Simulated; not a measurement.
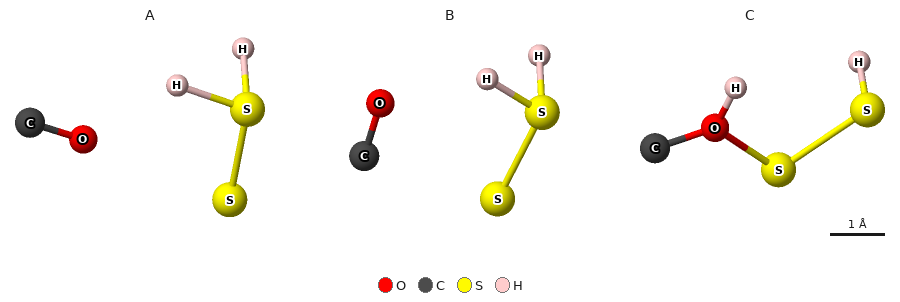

3 geometries from one relaxation of CH$_{2}$OS$_{2}$, in shuffled order. A ball-and-stick model, seen at a tilt.



These are results of RKS PBE-D4/def2-SVP, not measurements. Set-up: force threshold 0.03 eV/Å; at most 250 steps.

Order the frames from highest to lowest energy.

C, A, B. They are steps 0, 10, 42, at +5.261 eV, +0.301 eV relative to the last. The energy falls by 5.261 eV in 36 accepted moves (42 points after the start). The largest force component goes from 4.9 to 0.0093 eV/Å. The line search rejected the trial steps at points 15, 18, 20, 25, 28, 37 of the run, counted from 0. The atom that moves furthest after the best rigid fit is an H atom (1.02 Å). Largest moves by element: H 1.02 Å, O 0.87 Å, S 0.71 Å, C 0.34 Å. Among the contacts that change: O–S 1.788 → 3.312 Å, H–S 2.770 → 1.410 Å, H–O 0.970 → 2.059 Å, C–S 2.626 → 2.881 Å. New bonds form: H–S (2.77 → 1.41 Å). Bonds break: H–O (0.97 → 2.06 Å), O–S (1.79 → 3.31 Å). Among the angles between lasting bonds that change: S–S–H 98.1° → 109.5°. The run took 42 s on 2 threads of Arm Neoverse V2 (shared host).
